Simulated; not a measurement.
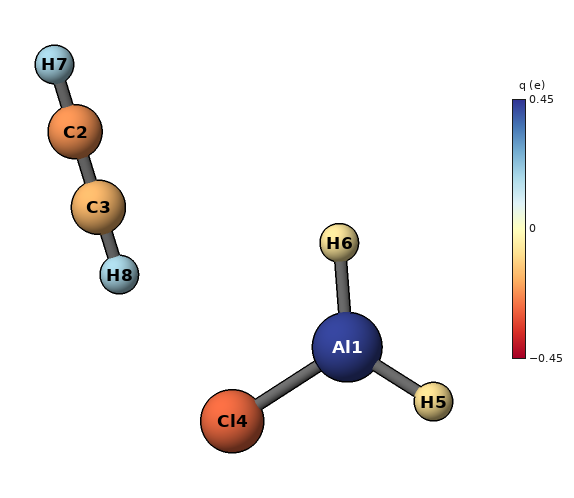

Atoms are coloured by their Mulliken charges. Computed geometry: PBE0-D4/def2-TZVP optimisation. No frequency run is at hand to confirm it as a minimum. Method: RKS PBE0-D4/def2-TZVP.

Which atom carries the highest charge (most positive or least negative)?

Answer. Al1 (0.43 e).

And the lowest?

Answer. Cl4 (−0.27 e).

List the Mulliken charges.

| atom | value (e) |
| --- | --- |
| Al1 | 0.43 |
| C2 | −0.21 |
| C3 | −0.16 |
| Cl4 | −0.27 |
| H5 | −0.08 |
| H6 | −0.06 |
| H7 | 0.18 |
| H8 | 0.18 |

Mulliken values depend strongly on the basis set and can even reverse the polarity of a bond.

The PBE0-D4/def2-TZVP run behind this (8 atoms in its input) needed 2.9 min of wall time on 2 threads of Arm Neoverse V1. The host was shared, so the time is rough. The program was a development build.
